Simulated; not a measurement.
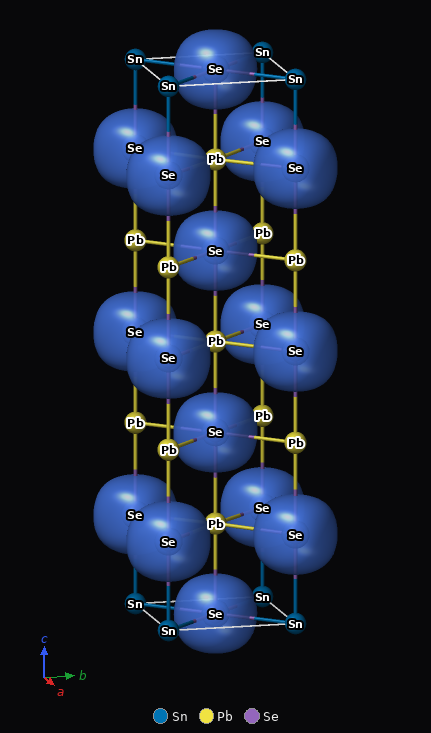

The picture shows: SnPb$_{5}$Se$_{6}$. Isosurface of the electron localisation function at 0.55 (blue), seen slightly off an axis. Only the valence region is drawn (cores and ρ < 0.01 e/Å³ removed). Sticks mark near contacts.

Space group P4/mmm; a structure generated by program, which may or may not match a known phase; computed pressure about −4 GPa in this cell.

These are results of DFT LDA, scalar-relativistic, plane waves, PAW, not measurements.

```
Sn Pb Se
1.0
     4.37954    0.00000    0.00000
     0.00000    4.37954    0.00000
     0.00000    0.00000   18.58142
Sn Pb Se
1 5 6
Cartesian
  0.0000 0.0000 0.0000
  2.1898 2.1898 15.5075
  0.0000 0.0000 12.4053
  2.1898 2.1898 9.2907
  0.0000 0.0000 6.1761
  2.1898 2.1898 3.0739
  0.0000 0.0000 15.5422
  2.1898 2.1898 12.3959
  0.0000 0.0000 9.2907
  2.1898 2.1898 6.1856
  0.0000 0.0000 3.0392
  2.1898 2.1898 0.0000
```

Question: What do the ELF domains correspond to?

Answer: The ELF exceeds this value in six regions wrapped around Se (the valence shell of each), counted in one cell of 12 atoms. Regions shared between cells count once.

Values along some short contacts:
Sn–Se (3.04 Å): the ELF is about 0.35 at the midpoint. Pb–Se (3.07 Å): the ELF is about 0.30 at the midpoint.

The LDA single point behind this (12 atoms in its input) needed 60 s of wall time on 4 threads of Intel Xeon Platinum 8375C (Ice Lake), with a peak memory of 2.7 GiB. The command was `dft run input.yaml --threads 4 --pin off --max-ram 8192MiB --backend cpu --events-out ev --progress --plain --runs-dir out`. The host was shared, and the program was a development build.
